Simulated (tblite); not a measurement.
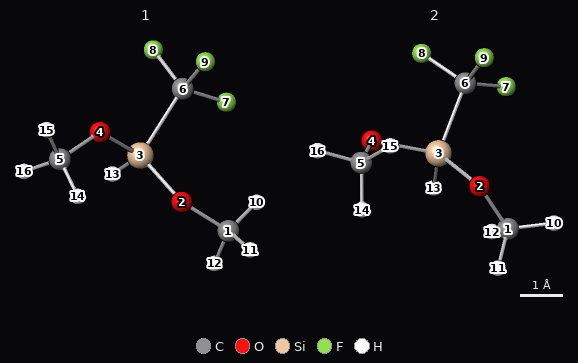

Two geometries of C3H7F3O2Si, drawn at one scale. One is the start of a relaxation, the other its converged end. A ball-and-stick model, seen from a free direction.

All numbers below come from tblite, GFN2-xTB geometry optimisation, gas phase. 

> Which one is relaxed?

Structure 1 is the relaxed one. The atom that moves furthest after the best rigid fit is H15 (1.38 Å). Largest moves by element: H 1.38 Å, O 0.80 Å, F 0.52 Å, C 0.35 Å, Si 0.23 Å. Among the contacts that change: Si3–O4 1.714 → 1.597 Å, Si3–C6 1.867 → 1.942 Å, O2–Si3 1.682 → 1.610 Å, C6–F9 1.386 → 1.344 Å. Bond angles that change, for instance: C1–O2–Si3 106.1° → 132.9°, Si3–O4–C5 112.9° → 131.1°, Si3–C6–F9 105.6° → 114.6°. Among other motions, groups turn about O4–C5 by about 115°, C1–O2 by about 70°, Si3–O4 by about 55°. After 198 geometry steps the energy has fallen by 138.1 kJ/mol. The run took 1.5 s on 1 thread of Arm Neoverse V1, with other jobs on the host.
